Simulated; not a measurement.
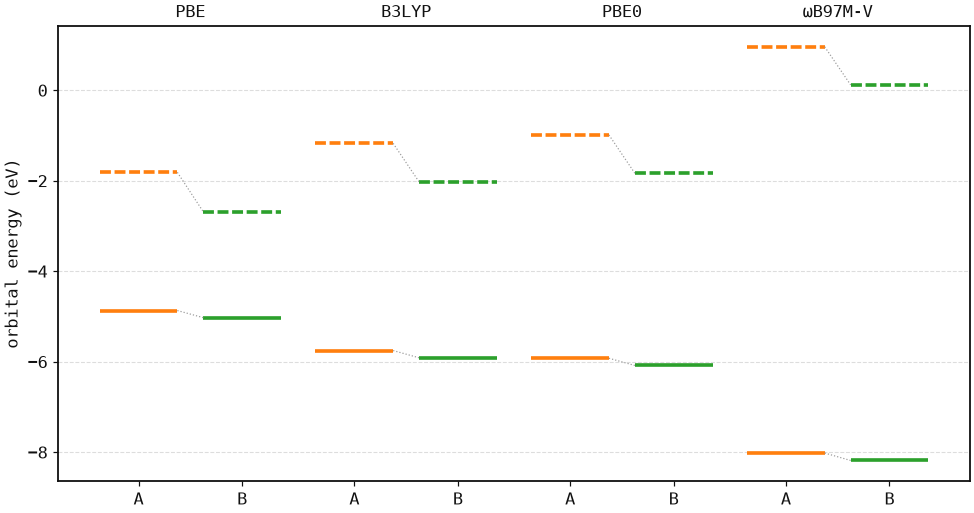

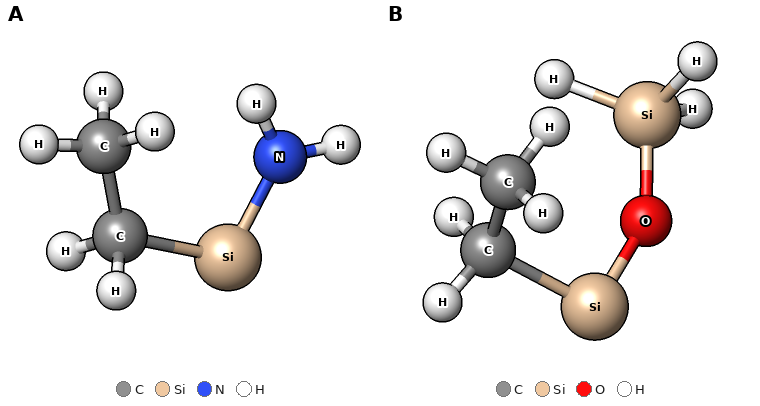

One change: A, C₂H₇NSi (SMILES CC[Si]N), becomes B, C₂H₈OSi₂ (SMILES CC[Si]O[SiH3]). NH₂ on Si is replaced by SiH₃O (bound through O). HOMO (solid) and LUMO (dashed) computed in def2-TZVPP at PBE0-D4/def2-TZVP geometries, both minima by their frequencies, gas phase. Empty levels above zero depend strongly on the basis.

What does the change do to HOMO and LUMO?

Answer. PBE: the HOMO falls by 0.16 eV, the LUMO falls by 0.87 eV, and the separation goes from 3.06 to 2.34 eV. B3LYP: the HOMO falls by 0.16 eV, the LUMO falls by 0.85 eV, and the separation goes from 4.58 to 3.89 eV. PBE0: the HOMO falls by 0.16 eV, the LUMO falls by 0.85 eV, and the separation goes from 4.94 to 4.25 eV. ωB97M-V: the HOMO falls by 0.16 eV, the LUMO falls by 0.84 eV, and the separation goes from 8.98 to 8.30 eV.

Do the functionals agree on the effect?

Answer. They agree on the direction for both levels; the HOMO shift lies between −0.16 and −0.16 eV and the LUMO shift between −0.87 and −0.84 eV, while the separations themselves differ by up to 6.0 eV between functionals.

Note: one conformer of each flexible molecule.
